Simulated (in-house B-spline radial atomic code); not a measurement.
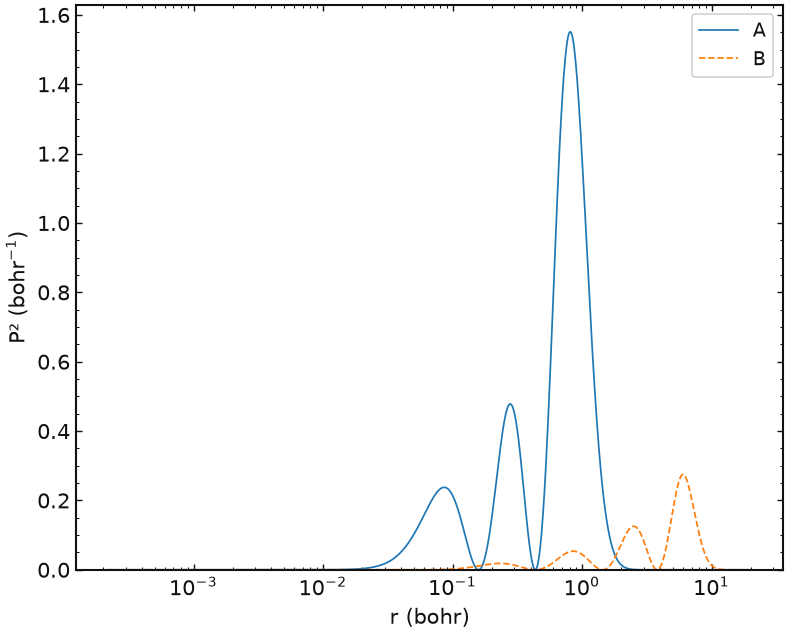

System: the Pa⁵⁺ ion, configuration [Xe] 4f14 5d9 6s2 6p6 7f1 (high spin). All numbers are computed, not measured: scalar-relativistic (spin-free one-electron X2C) PBE0, spin-polarised, spherical density, exact exchange averaged over the configuration, Fermi nucleus, basis-set limit (an in-house B-spline radial code). Radial functions and radii carry no picture-change correction.

The plot shows the radial probability densities P² of 7f up and 5d up.

### Which curve belongs to which orbital?

A is 5d up; B is 7f up. 5d up: outer maximum at 0.808 bohr, ⟨r⟩ = 0.887 bohr, 2 nodes, eigenvalue −166.8 eV; 7f up: outer maximum at 6.02 bohr, ⟨r⟩ = 5.75 bohr, 3 nodes, eigenvalue −17.5 eV.

The run behind this took 0.48 s of wall time on one thread (processor not recorded).
